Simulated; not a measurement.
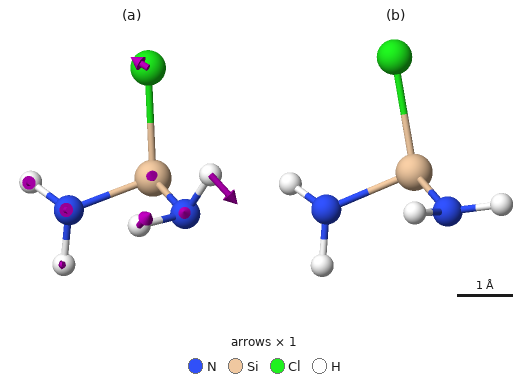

The structure of SiN$_{2}$H$_{4}$Cl (multiplicity 2) (coarse preliminary run) before (left) and after (right) a relaxation, at one scale. The purple arrows give the displacements, at their true length.

Style: ball-and-stick. Shown from a free direction.

The start comes from a force field.

Computed with an electronic-structure code, UKS PBE-D4/def2-SVP.

Input file:
```yaml
crystal:
  periodic: [false, false, false]
  atoms:
    - {symbol: N, position_ang: [-0.104200, 1.126600, -0.193100]}
    - {symbol: Si, position_ang: [-0.816300, -0.357000, 0.103700]}
    - {symbol: N, position_ang: [0.537200, -0.882000, 0.906300]}
    - {symbol: Cl, position_ang: [-0.805200, -1.344000, -1.674500]}
    - {symbol: H, position_ang: [-0.681700, 1.620500, -0.959800]}
    - {symbol: H, position_ang: [-0.250200, 1.768400, 0.622000]}
    - {symbol: H, position_ang: [1.326700, -0.232300, 0.632000]}
    - {symbol: H, position_ang: [0.885800, -1.757400, 0.507400]}
basis:
  gaussian: {orbitals: def2-SVP}
magnetization: {spin_polarized: true, initial_magnetization: 1}
hamiltonian: {xc: pbe, dispersion: d4}
relax: {f_tol: 0.03, max_steps: 200}
```

Command:
```bash
dft run in.yaml --threads 4 --pin off --events-out ev --progress --plain --max-ram 10444MiB
```

### What changed between the two?

The atom that moves furthest after the best rigid fit is H8 (0.74 Å). By element the largest moves are H 0.74 Å, Cl 0.39 Å, N 0.34 Å, Si 0.23 Å. Some distances before and after: Si2–Cl4 2.034 → 2.127 Å, Si2–N3 1.659 → 1.733 Å, N1–Si2 1.672 → 1.745 Å, N1–H5 1.079 → 1.024 Å. Among the angles between lasting bonds that change: N1–Si2–N3 91.1° → 104.6°, Si2–N3–H7 106.8° → 119.2°, N3–Si2–Cl4 105.4° → 117.1°. The energy falls by 118.1 kJ/mol in 10 accepted moves (13 points after the start). The largest force component goes from 5.2 to 0.0081 eV/Å. The line search rejected the trial steps at points 7, 9, 12 of the run, counted from 0.

Time and hardware: the run behind this (8 atoms in its input) took 12 s (wall time) on 4 threads of Intel Xeon Platinum 8581C. The host was shared, so the time is rough. The program was a development build.
